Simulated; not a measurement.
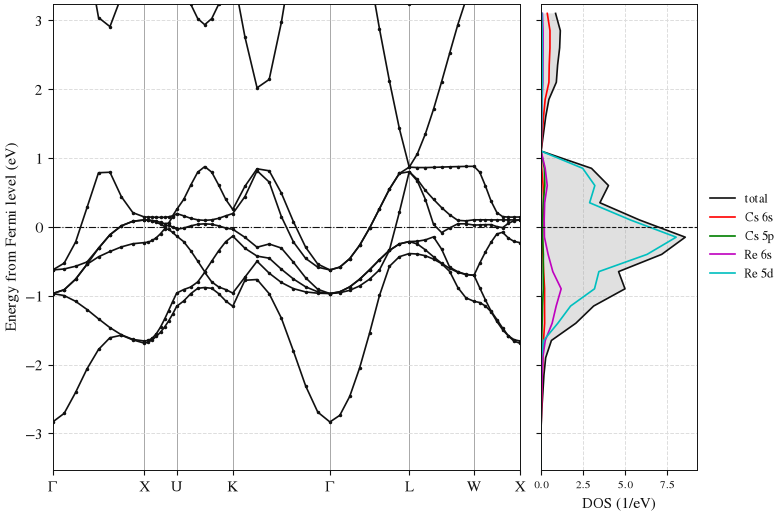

Band structure and density of states of CsRe, space group Fm-3m, 2 atoms in the cell, a structure borrowed from another compound. Method: DFT with r2SCAN, PAW plane waves, no spin polarisation, 9×9×9 k mesh, 500 eV cutoff. Energies are counted from the Fermi level. The path runs straight from each named point to the next. The partial curves are projected on Löwdin-orthogonalised atomic shells.

A metal: 3 bands cross the Fermi level along this path. At L the nearest levels lie 0.21 eV below and 0.80 eV above the Fermi level. The density of states at the Fermi level isn't well fixed here: it changes fast, and within 0.3 eV it runs from 4 to 8.6 per eV and cell. By projected weight, the states within 0.3 eV of the Fermi level are Re 5d almost alone.

The structure was built from a prototype or by substitution, so it need not be a known phase. Spin-orbit coupling is left out, which matters for Re. The run has no spin polarisation, and a density of states this high at the Fermi level may favour a magnetic state.

The run behind this (2 atoms in its input) took 17 s (wall time) on one thread (processor not recorded). The program was a development build.
